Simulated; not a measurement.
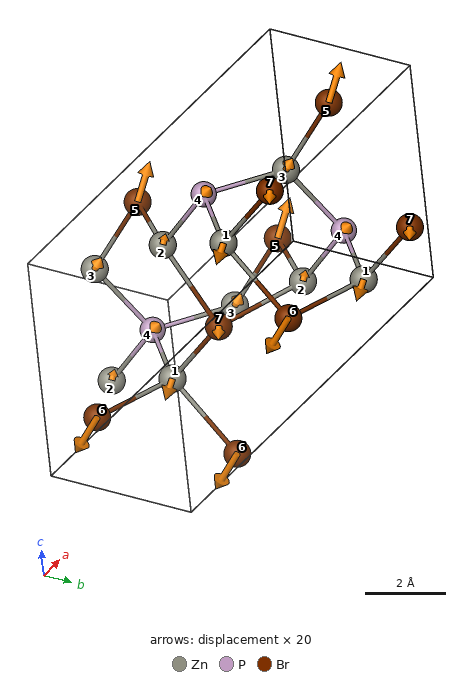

This is a relaxation of crystalline Zn3PBr3 (built on the In3AsSe3-8 type type). The starting structure is drawn; orange arrows show the displacements (the part carried along by the change of the cell is left out), magnified 20 times.

The picture is a ball-and-stick view of the conventional cell (2 times the calculation's cell), seen from a free direction. Lengths and directions refer to the drawn axes.

Theory: DFT, r2SCAN+rVV10, plane waves, PAW. Settings: plane-wave cutoff 500 eV; k-point mesh 6 × 6 × 4; occupations fermi dirac; smearing width 0.03 eV; no spin polarisation; cell and atoms relaxed; force threshold 0.01 eV/Å; at most 120 steps.

**Atoms of which element are displaced furthest, and by how much?**

Bromine: up to 0.064 Å, against 0.030 Å for zinc.

**Describe the change and its energy.**

The largest move relative to the cell is that of Br6, 0.064 Å along [−2 0 −1]. Largest moves by element: Br 0.064 Å, Zn 0.030 Å, P 0.021 Å. Cell: a 13.266 → 13.213 Å (−0.4 %), b 3.969 → 3.973 Å (+0.1 %), c 6.947 → 6.917 Å (−0.4 %), β 100.6° → 101.2°. Volume −0.9 %. Near-neighbour distances that change, for instance: Zn2–Br7 2.571 → 2.584 Å, Zn3–Br5 2.462 → 2.470 Å, Zn1–Br7 2.544 → 2.551 Å, Zn2–Br5 2.398 → 2.405 Å. The space group stays Cm (No. 8). The energy falls by 5.6 meV per cell of the calculation in 3 accepted moves (4 points after the start). Largest force component: 0.091 eV/Å at the start, 0.0064 eV/Å at the end. The pressure goes from 0.07 to 0.00 GPa. At 1 point the geometry stayed and the basis and grid were re-selected for the new cell (energy shift of 0.3 meV per cell of the calculation at most each time). Cost: 2.7 min on 4 threads of Arm Neoverse V1, on a shared host, peak memory 1.5 GiB.
